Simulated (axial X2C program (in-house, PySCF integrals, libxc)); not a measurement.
Run report: OsB⁻, relativistic diatomic calculation

System: OsB⁻, single determinant with M_S = 1 and |Λ| = 0.
Method: B3LYP, spin-free X2C-1e, Os dyall-acv3z, B dyall-av3z (cores contracted) (axial X2C program (in-house, PySCF integrals, libxc)).

### The input
```
{"zs": [76, 5], "q": -1, "bas": ["dyall-acv3z", "dyall-av3z"], "levels": ["PBE0", "HF", "B3LYP"], "cc": true, "r0": 2.14, "thr": -2.0, "nmax": 90, "npts": 10, "nst": 2, "ntry": 6}
```

The line is the task of a batch: nuclear charges, charge, bases, the levels to run, a first guess of the distance and further settings. This report covers B3LYP without spin-orbit coupling. The log is that of the reference distance 1.814 Å.

Hardware: 1 CPU thread, shared host.

Launched within a batch (the task file carries these settings):
```bash
python <driver script> task.json out
```

### The program's output
```
spin-free X2C-1e  B3LYP
basis functions 245  fitting functions 1241  grid points 5074
iter        total energy     max residual
   1     -17280.877932976     1.46e-01
   2     -17280.878981495     4.02e-03
   3     -17280.875544109     1.22e-02
   4     -17280.879098431     3.64e-03
   5     -17280.879299246     1.62e-03
   6     -17280.879350675     2.57e-04
   7     -17280.879353343     2.51e-04
   8     -17280.879355353     7.26e-05
   9     -17280.879355705     1.78e-05
  10     -17280.879355742     1.11e-05
  11     -17280.879355754     3.96e-06
  12     -17280.879355757     1.32e-06
  13     -17280.879355758     3.66e-07
converged
one-electron -23937.43244002  Coulomb 6895.00276234  exact exchange -68.63928842  xc functional -280.66338863  nuclear repulsion 110.85299898
```

### The points of the curve

```csv
R (Å),E (hartree),"dipole (D; origin at the first atom, positive when the second is positive)",highest filled (eV),lowest empty (eV)
1.705,−17280.871756,−3.53,0.14,1.77
1.760,−17280.877572,−3.80,0.07,1.77
1.814,−17280.879356,−4.04,0.01,1.78
1.877,−17280.877542,−4.27,−0.07,1.79
1.941,−17280.872597,−4.46,−0.14,1.79
```

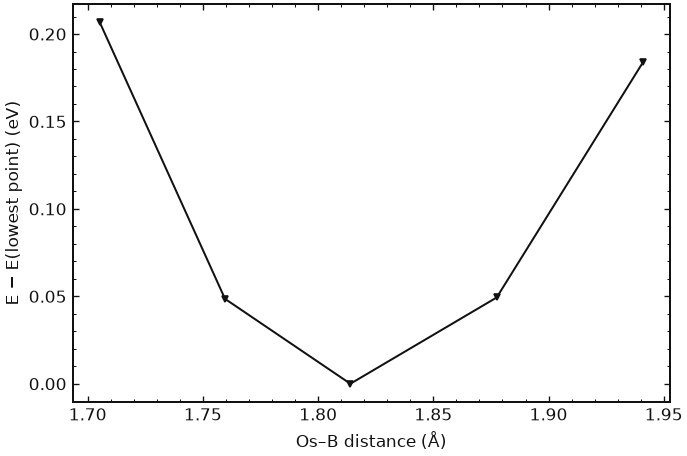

Fig. 1: Energy at 5 bond lengths, for one set of occupations held fixed; the line joins the points. A polynomial of degree 3 through 5 points gives rₑ = 1.816 Å, ωₑ = 860.3 cm⁻¹ and Bₑ = 0.4912 cm⁻¹. The minimum lies 5.28 eV below Os⁻ + B, each computed as one determinant at the same level.

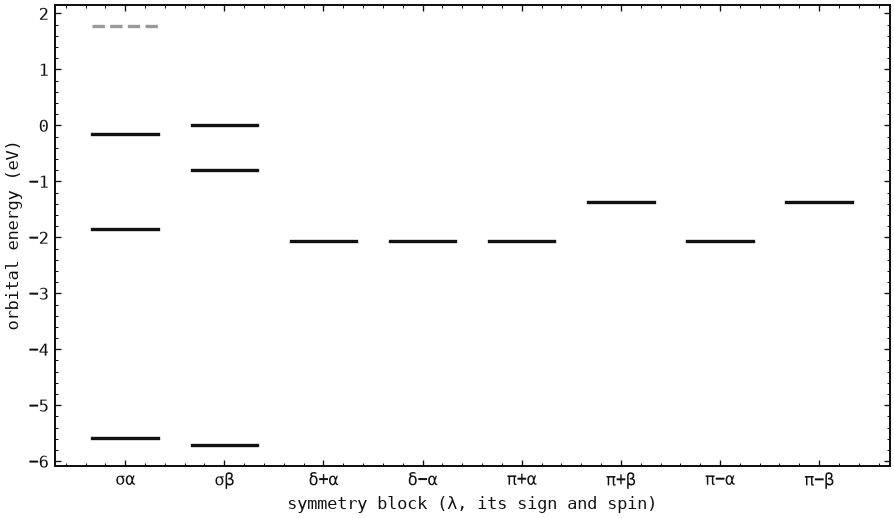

Fig. 2: Orbital energies near the frontier at 1.81 Å, filled (solid) and empty (dashed); a label such as π−α means λ = −1 and α spin. The highest filled orbital (σβ; 39 % B p, 27 % Os s) lies at 0.01 eV, the lowest empty one (σα; 89 % Os p, 9 % Os s) at 1.78 eV. A filled level above zero is held only by the finite basis .

### Key numbers

- outcome: converged; a filled level lies above zero
- bond length rₑ: 1.816 Å
- ωₑ: 860.3 cm⁻¹
- energy at the minimum: −17280.87936 hartree
- depth below the fragments: 5.28 eV
- largest ⟨S²⟩ along the curve: 2.08
- wall time: 9.2 s

### Notes

The highest filled level (B3LYP, up to 0.14 eV) lies above zero. That is common for anions, where the functional's self-interaction leaves the outer electrons unbound; only the finite basis holds them, so such levels depend on it. To bear in mind: 5 of the 10 points asked for were kept.
